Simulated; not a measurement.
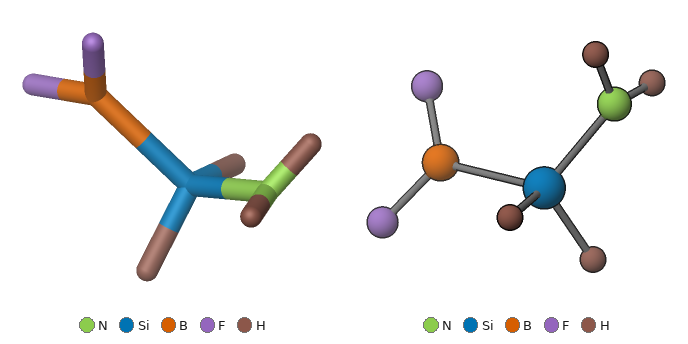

Both panels show the same species.

The geometry was computed by an optimisation with PBE0-D4/def2-TZVP.

What does the picture show?

Formula BF₂H₄NSi. As SMILES it reads `N[SiH2]B(F)F`. It has no ring. Among its groups: Si–H bond, Si–N bond. This geometry has Cs symmetry. Coordination, clear cases only: 1 Si tetrahedral; 1 B trigonal planar.

More results for the same structure follow; atom numbers are the same in all pictures, views and colours differ.

**Shape**

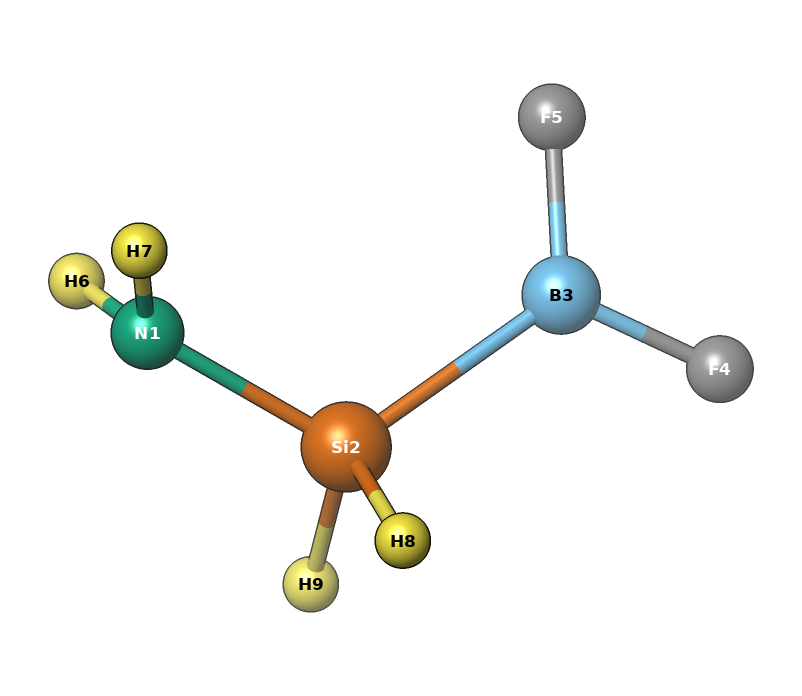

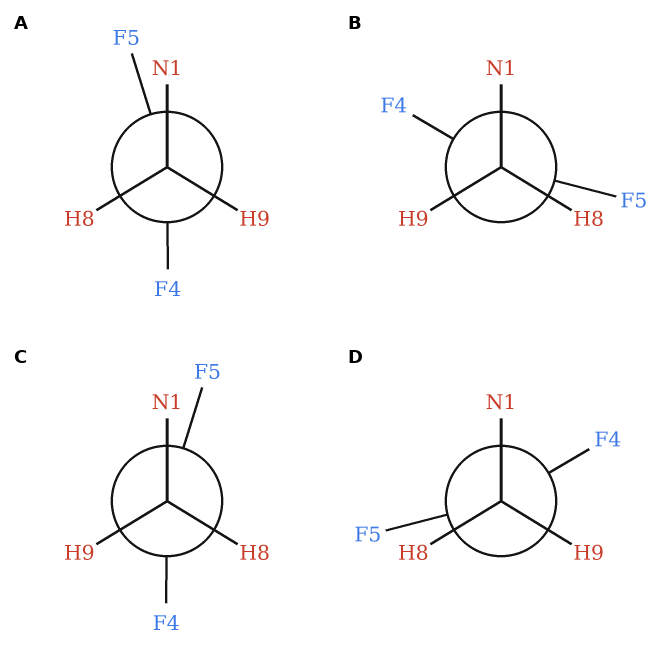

Depth is shown by fading: the farther an atom, the more it takes the colour of the background. Bonds that would overlap in a projection are set slightly apart.

**Which Newman projection shows the view along Si2–B3, with Si2 in front?**

C. The torsion angle N1–Si2–B3–F4 is 180°, antiperiplanar (anti).

**Charges**

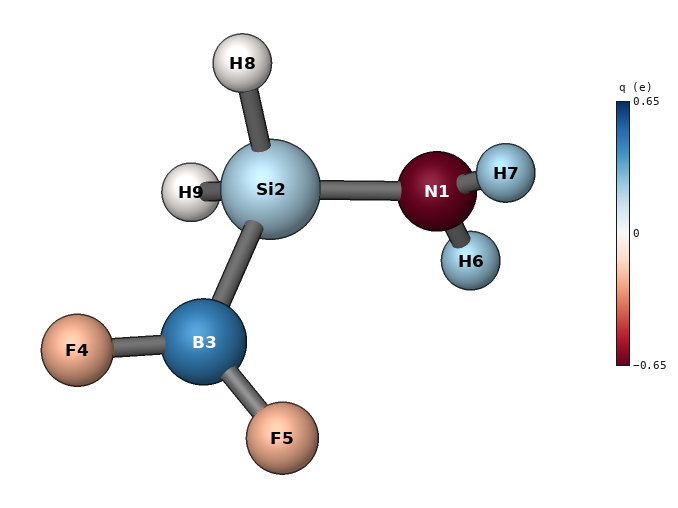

Atoms are coloured by their Mulliken charges. Level of theory: RKS PBE0-D4/def2-TZVP.

List the Mulliken charges.

```json
{"atom": "N1", "value (e)": "−0.64"}
{"atom": "Si2", "value (e)": "0.20"}
{"atom": "B3", "value (e)": "0.44"}
{"atom": "F4", "value (e)": "−0.23"}
{"atom": "F5", "value (e)": "−0.23"}
{"atom": "H6", "value (e)": "0.24"}
{"atom": "H7", "value (e)": "0.24"}
{"atom": "H8", "value (e)": "−0.02"}
{"atom": "H9", "value (e)": "−0.02"}
```

**Levels of theory compared**

Program: an electronic-structure code.

Tabulate HOMO energy (eV), HOMO–LUMO gap (eV), dipole (D) at these levels: B3LYP-D4/def2-TZVPP; PBE-D4/def2-TZVPP; r2SCAN-D4/def2-TZVPP; ωB97M-V/def2-TZVPP.

```csv
level,HOMO energy (eV),HOMO–LUMO gap (eV),dipole (D)
B3LYP-D4/def2-TZVPP,−7.19,6.07,1.62
PBE-D4/def2-TZVPP,−5.99,4.16,1.61
r2SCAN-D4/def2-TZVPP,−6.29,4.73,1.63
ωB97M-V/def2-TZVPP,−9.69,10.80,1.64
```

**Vibrations**

Harmonic vibrations computed with RKS PBE0-D4/def2-TZVP at a stationary point of the same level.

**How many vibrational modes are there, and where do they lie?**

21 modes: 34, 112, 117, 286, 316, 365, 419, 584, 609, 740, 841, 873, 910, 917, 1256, 1356, 1586, 2210, 2215, 3601, 3691 cm⁻¹.

Mulliken values depend strongly on the basis set and can even reverse the polarity of a bond.

Wall-clock times with 9 atoms in the input: PBE-D4/def2-TZVPP single point, 1.2 s; B3LYP-D4/def2-TZVPP single point, 2.1 s; r2SCAN-D4/def2-TZVPP single point, 2.1 s; wB97M-V/def2-TZVPP single point, 4.5 s; PBE0-D4/def2-TZVP relaxation, 22 s; PBE0-D4/def2-TZVP vibrational analysis, 52 s. They ran on 2 threads of AMD EPYC 9R45. Launch command: `dft run in.yaml --threads 2 --pin off --events-out ev --progress --plain --max-ram 4352MiB`. The times give a sense of scale, and aren't a controlled comparison. The hosts were shared, so the times are rough. The program was a development build.
